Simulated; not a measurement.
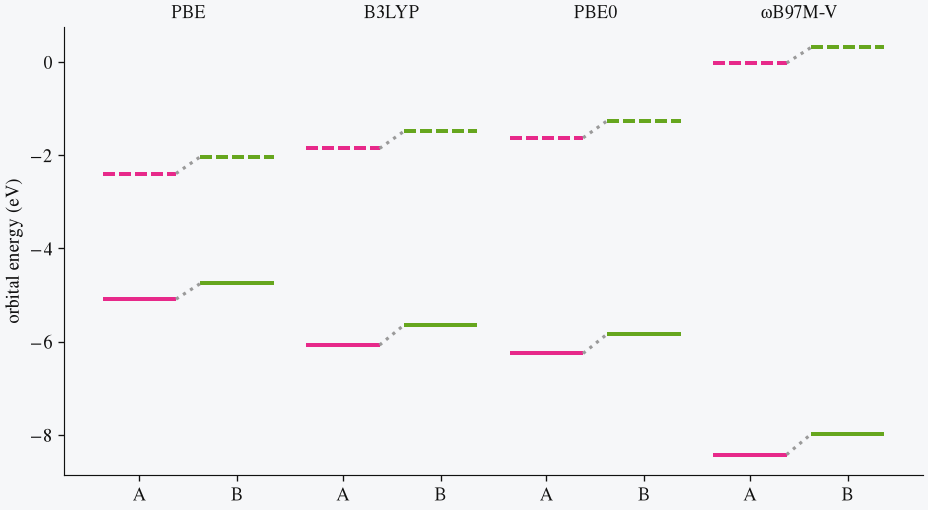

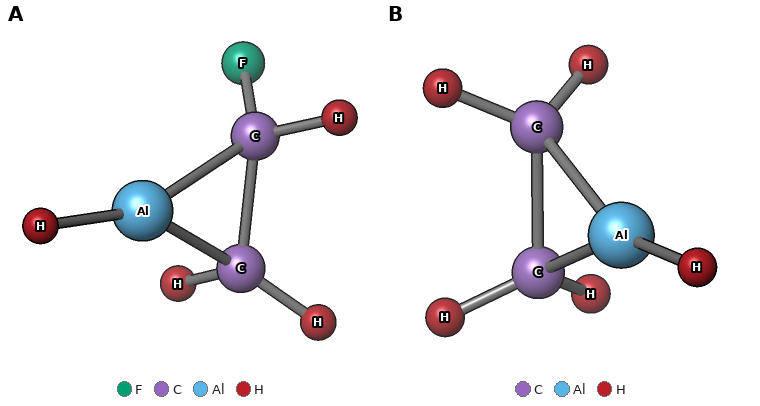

One change: A, C₂H₄AlF (SMILES F[C@@H]1[CH2][AlH]1), becomes B, C₂H₅Al (SMILES [CH2]1[CH2][AlH]1). F on C is replaced by H. HOMO (solid) and LUMO (dashed) computed in def2-TZVPP at PBE0-D4/def2-TZVP geometries, both minima by their frequencies, gas phase. Empty levels above zero depend strongly on the basis.

What does the change do to HOMO and LUMO?

PBE: the HOMO rises by 0.34 eV, the LUMO rises by 0.36 eV, and the separation goes from 2.69 to 2.72 eV. B3LYP: the HOMO rises by 0.43 eV, the LUMO rises by 0.37 eV, and the separation goes from 4.22 to 4.16 eV. PBE0: the HOMO rises by 0.42 eV, the LUMO rises by 0.37 eV, and the separation goes from 4.63 to 4.57 eV. ωB97M-V: the HOMO rises by 0.44 eV, the LUMO rises by 0.33 eV, and the separation goes from 8.40 to 8.30 eV.

Do the functionals agree on the effect?

They agree on the direction for both levels; the HOMO shift lies between 0.34 and 0.44 eV and the LUMO shift between 0.33 and 0.37 eV, while the separations themselves differ by up to 5.7 eV between functionals.
